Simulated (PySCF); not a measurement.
**C₅H₉O₂P: density, localisation and related maps**

```xyz
17

C     2.0389   -1.2048    0.6909
C     1.8480    0.0685    0.3979
C     0.8518    0.5496   -0.5828
C    -0.0685    1.7410   -0.1519
P    -0.9202    0.1778   -0.4827
O    -1.7978   -0.0308   -1.6455
C    -1.4662   -0.7125    1.0489
O    -2.8212   -0.4493    1.2361
H     1.4552   -1.9791    0.2179
H     2.7832   -1.5245    1.3994
H     2.4389    0.8398    0.8778
H     1.2327    0.6399   -1.5975
H    -0.1800    2.5447   -0.8678
H     0.0734    2.0872    0.8619
H    -0.9236   -0.3490    1.9210
H    -1.2723   -1.7885    0.9197
H    -3.2791   -0.5981    0.3962
```

Geometry: GFN2-xTB.

Method: PySCF, wB97X-D/def2-SVPD, SCF density, gas phase.

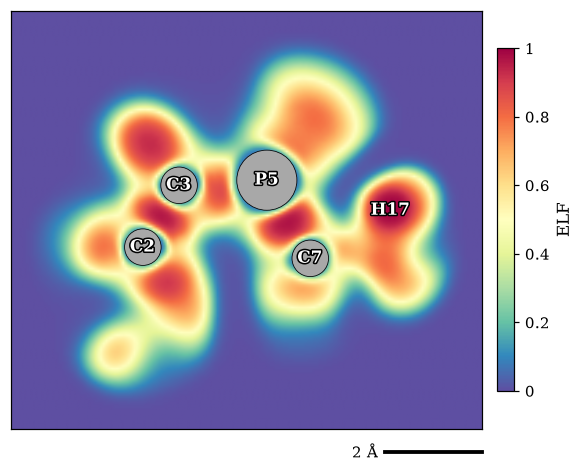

Figure 1. ELF on the plane of atoms C2, C3 and P5. Grey discs cover the atomic cores.

Q: Describe what can be read from this map.

A:
- The section cuts through C, P and H sites.
- C–P (1.81 Å): the ELF peaks at about 0.85 between the atoms; a covalent bond.
- C–C (1.48 Å): the ELF peaks at about 0.95 between the atoms: a shared electron pair.
- C–P (1.85 Å): the ELF peaks at about 0.95 between the atoms; a covalent bond.
- The ELF also peaks beside O8 and O6, away from the bonds: lone-pair regions.

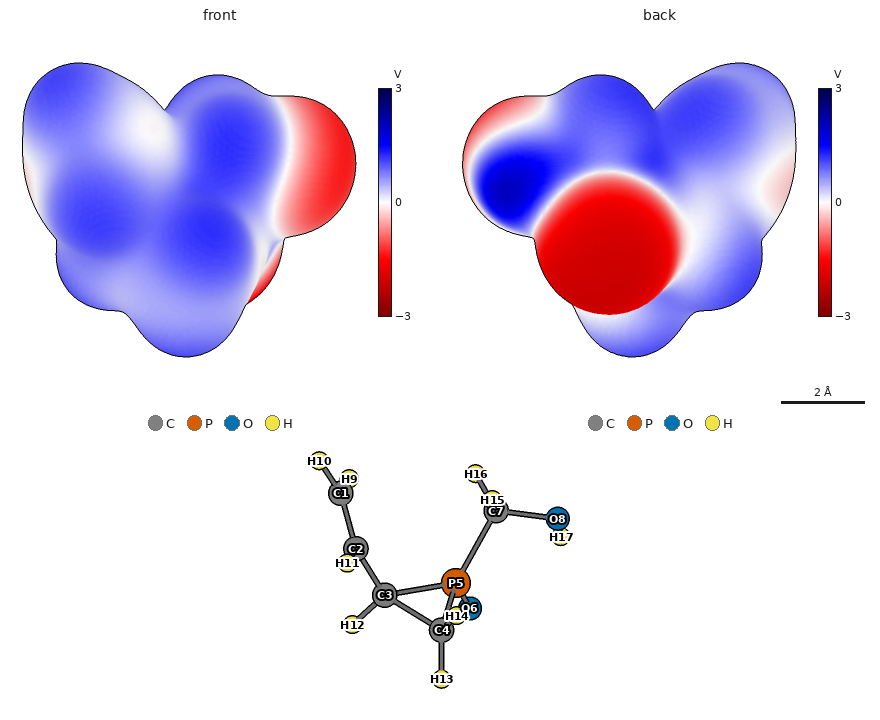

Figure 2. The molecular electrostatic potential painted on the density surface at 0.002 e/bohr³, seen from the front and from behind; red is negative and blue positive. The bare structure is drawn below in the same view.

Q: Where is the surface potential most negative and most positive?

A: The most negative region (about −2.1 V) lies over O6, the most positive (about +1.9 V) over H17. O6 is a likely acceptor of a hydrogen bond.

Q: What dipole moment does the calculation give?

A: Its dipole moment is 3.65 D.

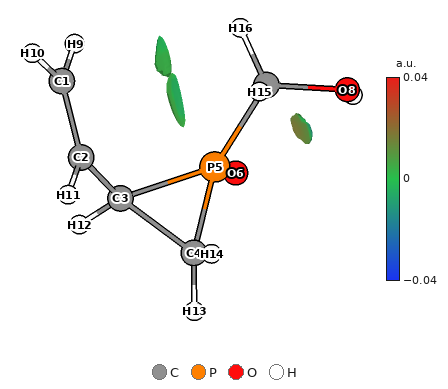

Figure 3. Non-covalent interaction (NCI) plot: the surface where the reduced density gradient is 0.5, for densities under 0.05 a.u., coloured by sign(λ₂)ρ; seen at a tilt.

Q: Identify the weak interactions.

A: Between C7 and H16 on one side and C1 and H9 on the other: a weak contact (green); between H15 and C7 on one side and C2 and C1 on the other: a weak contact (green); near H17, O8 and O6: mostly steric crowding (olive to red).

The TDDFT wB97X-D/def2-SVPD run behind this (17 atoms in its input) took 59 s of wall time on one thread of Arm Neoverse V2, with a peak memory of 1.1 GiB. The host was shared with other jobs, which can slow a run.
